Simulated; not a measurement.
Geometry relaxation, with input and output: AlCu4 (part 1 of 2)

- system: AlCu4 (Fmmm, 5 atoms in the cell)
- method: DFT PBE, scalar-relativistic, plane waves, PAW, no spin polarisation

The structure was made by a generator, so it may or may not be a known phase. Figures and captions count atoms from 1; the log counts them from 0 in places.

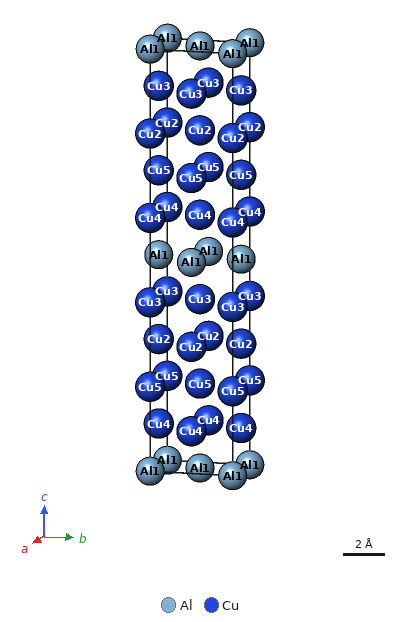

The starting structure (spheres-only view of the cell 4 times as large as that of the calculation, set on its symmetry axes, seen slightly off an axis; atoms are numbered from 1 in the order of the input).

Key numbers:

- outcome: converged
- space group (tolerance 0.01 Å): Fmmm (69)
- electrons treated: 79
- free energy: −27038.1378 eV
- Fermi energy: 14.536 eV
- gap on the k-point mesh: none (metallic)
- pressure: 0.00 GPa
- final volume: 63.45 Å³
- largest force (length of the vector) at the end: 0.003 eV/Å
- final cell: a = 10.388 Å, b = 10.271 Å, c = 2.587 Å, α = 85.39°, β = 80.24°, γ = 14.37°
- hardware: 1 thread of AMD EPYC (Zen 3), 189 GiB of memory available, shared host
- wall time: 2.8 min
- peak memory: 0.53 GiB

Input:
```yaml
crystal:
  lattice:
    - [0.0, 2.11315723, 10.56578613]
    - [1.4942278, 0.0, 10.56578613]
    - [1.4942278, 2.11315723, 0.0]
  atoms:
    - { symbol: Al, position: [0.0, 0.0, 0.0] }
    - { symbol: Cu, position: [0.8, 0.8, 0.2] }
    - { symbol: Cu, position: [0.4, 0.4, 0.6] }
    - { symbol: Cu, position: [0.6, 0.6, 0.4] }
    - { symbol: Cu, position: [0.2, 0.2, 0.8] }
basis:
  ecutwfc: 420
kpoints:
  mp_grid: { grid: [8, 8, 8] }
hamiltonian:
  xc: pbe
scf:
  occupations: { method: gaussian, width: 0.1 }
  lower_state_search: "off"
output:
  forces: true
  stress: true
  eigenvalues: true
relax:
  adjacent_minimum: "off"
  f_tol: 0.04
  max_steps: 70
  cell: { stress_tol: 0.4 }
```

Command:
```bash
dft run input.yaml --threads 1 --pin off --max-ram 2560MiB --backend cpu --events-out ev --progress --plain --runs-dir out
```

Log:
```
basis.fft_grid_basis auto: the FFT boxes are laid along the combinations [[1, -1, 0], [0, 1, 0], [0, 0, 1]] of the cell's own vectors, 2.588, 10.671 and 2.588 Å long. The dense box has 18×72×18 points. Along the cell's own vectors, as sized, it would have 75×72×18, 4.17 times as many. basis.fft_grid_basis: typed keeps the cell's own vectors: state it where this run's energies or levels are differenced outside the engine with another run's, or held beside a run that keeps those vectors.
Engine: dft, x86_64-unknown-linux-gnu
Pseudopotentials: kind: paw
Pseudopotential: Al, paw, valence charge 3, recommended cutoff 420 eV (normal), Al.paw
Pseudopotential: Cu, paw, valence charge 19, recommended cutoff 420 eV (normal), Cu.paw
Functional definition: PBE
  parameter kappa = 0.804
  parameter beta = 0.06672455060314922
  exchange = pbe_x(kappa = kappa, mu = beta*pi^2/3)
  correlation = pbe_c(beta = beta)
Crystal: 5 atoms, lattice volume = 66.724 Å³
Basis set: ecut = 420 eV, 1309 PW (Γ), FFT grids on a1−a2, a2, a3, exchange–correlation on 36×144×36 points (8 copies of the dense FFT grid, shifted against one another)
Bands: 48, of which v1, the nominal top of the filled ones, is band 40 counted from 1 (39 counted from 0)
Symmetry: 8 space group operations
Space group: Fmmm (ITA 69), of the structure as read, at distance tolerance 4.1e-5 Å
k-points: 95 of 512
Non-local potential: Al, projectors of the file, l = 0: 2, l = 1: 2, l = 2: 1
Non-local potential: Cu, projectors of the file, l = 0: 3, l = 1: 2, l = 2: 3, l = 3: 1
PAW form: soft (Blöchl's): semilocal exchange-correlation on the pseudo side does not see the compensation charge
PAW one-centre angular grid: Al, 110 points (default); XC on 64 Gauss nodes
PAW one-centre angular grid: Cu, 590 points (default); XC on 64 Gauss nodes
Initial density: superposition of atomic densities (neutral atoms: chi_scale 0, normalization atom), corrected by the library's trained network
Initial wavefunctions: pseudopotential atomic-orbital guess
Functional: x = pbe(κ = 0.804, μ = 0.2195149727645171), c = pbe(β = 0.06672455060314922)
SCF iter   1: F=—  HF=-27038.038591 eV  |F-HF|=—  |Δ(HF+E_count)|=         —  Δρ=5.01e-3  dr2=4.23e-2  ethr=1.77e-3  ⟨swp⟩=6.0  Hψ=16490  notcnv=0  defer=37
preconditioner: auto → Kerker (q_TF=auto, 2.806 Å⁻¹)  [metal: Δε(μ)=0.014 eV  Ē_g=8.670 eV  σ=0.100 eV  W_gap=0.08  n_scr=24 (ndim 8)  ℏωp=31.2 eV  f_vac=0.000  D(μ)=2.65/eV (n_scr^D=16)]
SCF iter   2: F=—  HF=-27038.036972 eV  |F-HF|=—  |Δ(HF+E_count)|=   1.62e-3  Δρ=1.43e-3  dr2=1.48e-2  ethr=5.36e-5  ⟨swp⟩=1.0  Hψ=5320  notcnv=0  defer=63
SCF iter   3: F=—  HF=-27038.036258 eV  |F-HF|=—  |Δ(HF+E_count)|=   7.13e-4  Δρ=1.16e-3  dr2=5.60e-3  ethr=1.87e-5  ⟨swp⟩=1.0  Hψ=4296  notcnv=0  defer=63
SCF iter   4: F=—  HF=-27038.035953 eV  |F-HF|=—  |Δ(HF+E_count)|=   3.06e-4  Δρ=2.93e-4  dr2=1.60e-4  ethr=7.09e-6  ⟨swp⟩=1.0  Hψ=4296  notcnv=0  defer=63
SCF iter   5: F=—  HF=-27038.035961 eV  |F-HF|=—  |Δ(HF+E_count)|=   8.32e-6  Δρ=2.12e-4  dr2=2.74e-5  ethr=2.03e-7  ⟨swp⟩=1.8  Hψ=5591  notcnv=0  defer=63
SCF iter   6: F=—  HF=-27038.035991 eV  |F-HF|=—  |Δ(HF+E_count)|=   2.99e-5  Δρ=6.76e-5  dr2=8.06e-6  ethr=3.47e-8  ⟨swp⟩=2.0  Hψ=6288  notcnv=0  defer=63
SCF iter   7: F=—  HF=-27038.035991 eV  |F-HF|=—  |Δ(HF+E_count)|=   1.27e-7  Δρ=1.74e-5  dr2=1.29e-7  ethr=1.02e-8  ⟨swp⟩=2.3  Hψ=6370  notcnv=0  defer=63
SCF iter   8: F=-27038.035991 eV  HF=-27038.035991 eV  |F-HF|=7.20e-8  |Δ(HF+E_count)|=   7.65e-8  Δρ=6.05e-6  dr2=8.17e-8  ethr=1.27e-10  ⟨swp⟩=8.1  Hψ=19256  notcnv=0
SCF 1 converged in 8 iterations: F = -27038.035991 eV  dr2 = 8.17e-8
  greatest PAW one-centre occupation: 1.000 electrons in one spin orbital (limit 2), on the Cu atom at site 4 (counted from 0), in its partial waves of l = 0
relax step   1: F+E_penalty+E_count = -27038.03599065 eV  Δ(F+E_penalty+E_count) = +0.000e0 eV  max|allowed force component| = 8.216e-2 eV/Å  Δτ_max = 0.0000 Å  P = -5.502 GPa  Ω = 66.724 Å³  (8 SCF iters, dr2 threshold 1.00e-7 eV, accepted)
Crystal: 5 atoms, lattice volume = 64.537 Å³
Basis set: ecut = 420 eV, 1257 PW (Γ), FFT grids on a1−a2, a2, a3, exchange–correlation on 36×144×36 points (8 copies of the dense FFT grid, shifted against one another)
Initial density: handed on by an earlier stage of this run
Initial wavefunctions: those handed on with the density
iter 1 solved again at ethr=2.01e-4 eV; its pass at ethr=3.10e-3 eV (dr2=1.59e-1 eV) is discarded
SCF iter   1: F=—  HF=-27038.137715 eV  |F-HF|=—  |Δ(HF+E_count)|=         —  Δρ=1.39e-2  dr2=1.59e-1  ethr=2.01e-4  ⟨swp⟩=1.4  Hψ=19540  notcnv=0
preconditioner: auto → Kerker (q_TF=auto, 2.822 Å⁻¹)  [metal: Δε(μ)=0.009 eV  Ē_g=8.823 eV  σ=0.100 eV  W_gap=0.05  n_scr=24 (ndim 8)  ℏωp=31.7 eV  f_vac=0.000  D(μ)=2.73/eV (n_scr^D=24)]
SCF iter   2: F=—  HF=-27038.122835 eV  |F-HF|=—  |Δ(HF+E_count)|=   1.49e-2  Δρ=3.30e-3  dr2=3.43e-2  ethr=2.01e-4  ⟨swp⟩=2.1  Hψ=5470  notcnv=0
SCF iter   3: F=—  HF=-27038.119501 eV  |F-HF|=—  |Δ(HF+E_count)|=   3.33e-3  Δρ=2.45e-3  dr2=1.41e-2  ethr=4.35e-5  ⟨swp⟩=1.0  Hψ=4560  notcnv=0
SCF iter   4: F=—  HF=-27038.118499 eV  |F-HF|=—  |Δ(HF+E_count)|=   1.00e-3  Δρ=6.68e-4  dr2=1.36e-3  ethr=1.78e-5  ⟨swp⟩=1.0  Hψ=4560  notcnv=0
SCF iter   5: F=—  HF=-27038.118477 eV  |F-HF|=—  |Δ(HF+E_count)|=   2.24e-5  Δρ=1.64e-4  dr2=3.39e-5  ethr=1.73e-6  ⟨swp⟩=1.0  Hψ=4953  notcnv=0
SCF iter   6: F=—  HF=-27038.118520 eV  |F-HF|=—  |Δ(HF+E_count)|=   4.38e-5  Δρ=1.60e-4  dr2=2.36e-5  ethr=4.29e-8  ⟨swp⟩=2.0  Hψ=6594  notcnv=0
SCF iter   7: F=—  HF=-27038.118517 eV  |F-HF|=—  |Δ(HF+E_count)|=   2.90e-6  Δρ=3.18e-5  dr2=1.09e-6  ethr=2.99e-8  ⟨swp⟩=2.1  Hψ=5916  notcnv=0
SCF iter   8: F=-27038.118517 eV  HF=-27038.118517 eV  |F-HF|=5.62e-8  |Δ(HF+E_count)|=   4.31e-7  Δρ=9.92e-6  dr2=5.77e-8  ethr=6.33e-10  ⟨swp⟩=6.1  Hψ=18641  notcnv=0
SCF 2 converged in 8 iterations: F = -27038.118517 eV  dr2 = 5.77e-8
relax step   2: F+E_penalty+E_count = -27038.11851688 eV  Δ(F+E_penalty+E_count) = -8.253e-2 eV  max|allowed force component| = 5.654e-2 eV/Å  Δτ_max = 0.0068 Å  P = -2.110 GPa  Ω = 64.537 Å³  energy of the carried Pulay correction = +1.338e-3 eV  (8 SCF iters, dr2 threshold 5.00e-7 eV, accepted)
Crystal: 5 atoms, lattice volume = 63.086 Å³
Basis set: ecut = 420 eV, 1219 PW (Γ), FFT grids on a1−a2, a2, a3, exchange–correlation on 36×144×36 points (8 copies of the dense FFT grid, shifted against one another)
iter 1 solved again at ethr=7.28e-5 eV; its pass at ethr=3.10e-3 eV (dr2=5.75e-2 eV) is discarded
SCF iter   1: F=—  HF=-27038.148518 eV  |F-HF|=—  |Δ(HF+E_count)|=         —  Δρ=9.52e-3  dr2=5.80e-2  ethr=7.28e-5  ⟨swp⟩=2.0  Hψ=21353  notcnv=0
preconditioner: auto → Kerker (q_TF=auto, 2.833 Å⁻¹)  [metal: Δε(μ)=0.033 eV  Ē_g=9.027 eV  σ=0.100 eV  W_gap=0.18  n_scr=24 (ndim 8)  ℏωp=32.1 eV  f_vac=0.000  D(μ)=2.39/eV (n_scr^D=8)]
SCF iter   2: F=—  HF=-27038.141457 eV  |F-HF|=—  |Δ(HF+E_count)|=   7.06e-3  Δρ=2.44e-3  dr2=1.02e-2  ethr=7.28e-5  ⟨swp⟩=2.4  Hψ=6619  notcnv=0
SCF iter   3: F=—  HF=-27038.139922 eV  |F-HF|=—  |Δ(HF+E_count)|=   1.54e-3  Δρ=1.66e-3  dr2=4.50e-3  ethr=1.29e-5  ⟨swp⟩=1.0  Hψ=4560  notcnv=0
SCF iter   4: F=—  HF=-27038.139491 eV  |F-HF|=—  |Δ(HF+E_count)|=   4.31e-4  Δρ=3.85e-4  dr2=4.28e-4  ethr=5.70e-6  ⟨swp⟩=1.0  Hψ=4561  notcnv=0
SCF iter   5: F=—  HF=-27038.139521 eV  |F-HF|=—  |Δ(HF+E_count)|=   3.06e-5  Δρ=1.23e-4  dr2=2.13e-5  ethr=5.41e-7  ⟨swp⟩=1.5  Hψ=4990  notcnv=0
SCF iter   6: F=—  HF=-27038.139523 eV  |F-HF|=—  |Δ(HF+E_count)|=   1.93e-6  Δρ=1.05e-4  dr2=1.00e-5  ethr=2.69e-8  ⟨swp⟩=2.0  Hψ=6589  notcnv=0
SCF iter   7: F=—  HF=-27038.139522 eV  |F-HF|=—  |Δ(HF+E_count)|=   9.10e-7  Δρ=4.16e-5  dr2=1.08e-6  ethr=1.27e-8  ⟨swp⟩=2.2  Hψ=6369  notcnv=0
SCF iter   8: F=-27038.139522 eV  HF=-27038.139522 eV  |F-HF|=1.11e-7  |Δ(HF+E_count)|=   2.45e-7  Δρ=1.28e-5  dr2=1.20e-7  ethr=6.33e-10  ⟨swp⟩=5.4  Hψ=18505  notcnv=0
SCF 3 converged in 8 iterations: F = -27038.139522 eV  dr2 = 1.20e-7
relax step   3: F+E_penalty+E_count = -27038.13952185 eV  Δ(F+E_penalty+E_count) = -2.100e-2 eV  max|allowed force component| = 1.623e-2 eV/Å  Δτ_max = 0.0111 Å  P = +0.724 GPa  Ω = 63.086 Å³  energy of the carried Pulay correction = +2.250e-3 eV  (8 SCF iters, dr2 threshold 5.00e-7 eV, accepted)
Crystal: 5 atoms, lattice volume = 63.449 Å³
Basis set: ecut = 420 eV, 1235 PW (Γ), FFT grids on a1−a2, a2, a3, exchange–correlation on 36×144×36 points (8 copies of the dense FFT grid, shifted against one another)
iter 1 solved again at ethr=5.51e-6 eV; its pass at ethr=3.10e-3 eV (dr2=4.35e-3 eV) is discarded
SCF iter   1: F=—  HF=-27038.140765 eV  |F-HF|=—  |Δ(HF+E_count)|=         —  Δρ=2.36e-3  dr2=4.34e-3  ethr=5.51e-6  ⟨swp⟩=2.0  Hψ=18984  notcnv=0
preconditioner: auto → Kerker (q_TF=auto, 2.830 Å⁻¹)  [metal: Δε(μ)=0.057 eV  Ē_g=9.064 eV  σ=0.100 eV  W_gap=0.31  n_scr=24 (ndim 8)  ℏωp=32.0 eV  f_vac=0.000  D(μ)=2.22/eV (n_scr^D=8)]
SCF iter   2: F=—  HF=-27038.140314 eV  |F-HF|=—  |Δ(HF+E_count)|=   4.51e-4  Δρ=6.09e-4  dr2=1.01e-3  ethr=5.50e-6  ⟨swp⟩=1.3  Hψ=5078  notcnv=0
SCF iter   3: F=—  HF=-27038.140213 eV  |F-HF|=—  |Δ(HF+E_count)|=   1.01e-4  Δρ=3.83e-4  dr2=4.14e-4  ethr=1.28e-6  ⟨swp⟩=1.0  Hψ=4560  notcnv=0
SCF iter   4: F=—  HF=-27038.140215 eV  |F-HF|=—  |Δ(HF+E_count)|=   2.22e-6  Δρ=1.18e-4  dr2=5.21e-5  ethr=5.24e-7  ⟨swp⟩=1.0  Hψ=4560  notcnv=0
SCF iter   5: F=—  HF=-27038.140213 eV  |F-HF|=—  |Δ(HF+E_count)|=   2.00e-6  Δρ=3.10e-5  dr2=3.19e-6  ethr=6.60e-8  ⟨swp⟩=1.1  Hψ=4606  notcnv=0
SCF iter   6: F=-27038.140213 eV  HF=-27038.140213 eV  |F-HF|=6.81e-8  |Δ(HF+E_count)|=   6.74e-8  Δρ=2.22e-5  dr2=1.49e-7  ethr=6.33e-10  ⟨swp⟩=3.6  Hψ=19719  notcnv=0
SCF 4 converged in 6 iterations: F = -27038.140213 eV  dr2 = 1.49e-7
relax step   4: F+E_penalty+E_count = -27038.14021327 eV  Δ(F+E_penalty+E_count) = -6.914e-4 eV  max|allowed force component| = 2.548e-3 eV/Å  Δτ_max = 0.0021 Å  P = -0.021 GPa  Ω = 63.449 Å³  energy of the carried Pulay correction = +2.020e-3 eV  (6 SCF iters, dr2 threshold 5.00e-7 eV, accepted)
Initial wavefunctions: pseudopotential atomic-orbital guess (no wavefunctions were taken with the density)
iter 1 solved again at ethr=1.80e-7 eV; its pass at ethr=3.10e-3 eV (dr2=1.42e-4 eV) is discarded
SCF iter   1: F=—  HF=-27038.137702 eV  |F-HF|=—  |Δ(HF+E_count)|=         —  Δρ=2.39e-4  dr2=2.37e-6  ethr=1.80e-7  ⟨swp⟩=2.9  Hψ=26662  notcnv=0
preconditioner: auto → Kerker (q_TF=auto, 2.830 Å⁻¹)  [metal: Δε(μ)=0.055 eV  Ē_g=9.047 eV  σ=0.100 eV  W_gap=0.30  n_scr=24 (ndim 8)  ℏωp=32.0 eV  f_vac=0.000  D(μ)=2.28/eV (n_scr^D=8)]
SCF iter   2: F=—  HF=-27038.137788 eV  |F-HF|=—  |Δ(HF+E_count)|=   8.56e-5  Δρ=1.58e-4  dr2=5.27e-6  ethr=3.00e-9  ⟨swp⟩=2.0  Hψ=8325  notcnv=0
SCF iter   3: F=—  HF=-27038.137803 eV  |F-HF|=—  |Δ(HF+E_count)|=   1.53e-5  Δρ=5.19e-5  dr2=6.27e-7  ethr=3.00e-9  ⟨swp⟩=2.4  Hψ=6320  notcnv=0
SCF iter   4: F=—  HF=-27038.137805 eV  |F-HF|=—  |Δ(HF+E_count)|=   1.47e-6  Δρ=4.76e-6  dr2=1.43e-8  ethr=7.94e-10  ⟨swp⟩=2.0  Hψ=6730  notcnv=0
SCF iter   5: F=—  HF=-27038.137805 eV  |F-HF|=—  |Δ(HF+E_count)|=   1.97e-8  Δρ=2.74e-6  dr2=2.92e-9  ethr=1.81e-11  ⟨swp⟩=2.0  Hψ=8319  notcnv=0
SCF iter   6: F=-27038.137805 eV  HF=-27038.137805 eV  |F-HF|=2.28e-9  |Δ(HF+E_count)|=   1.21e-9  Δρ=1.97e-6  dr2=1.58e-9  ethr=3.70e-12  ⟨swp⟩=4.3  Hψ=15307  notcnv=0
SCF 5 converged in 6 iterations: F = -27038.137805 eV  dr2 = 1.58e-9
relax step   5: F+E_penalty+E_count = -27038.13780481 eV  Δ(F+E_penalty+E_count) = +2.408e-3 eV  max|allowed force component| = 2.536e-3 eV/Å  Δτ_max = 0.0000 Å  P = +0.002 GPa  Ω = 63.449 Å³  stress off target by 7.77e-2 GPa  SCF on the basis re-selected at this cell (its energy is not comparable with the rows above)  (6 SCF iters)
```

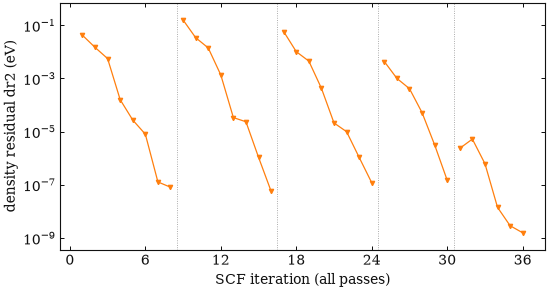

Convergence of the self-consistent field: density residual dr2 against the SCF iteration. The dotted lines part the SCF passes of the relaxation: geometry steps, rejected trials and re-solves on a re-selected basis. The 5 passes take 6 to 8 iterations each, 36 in all.
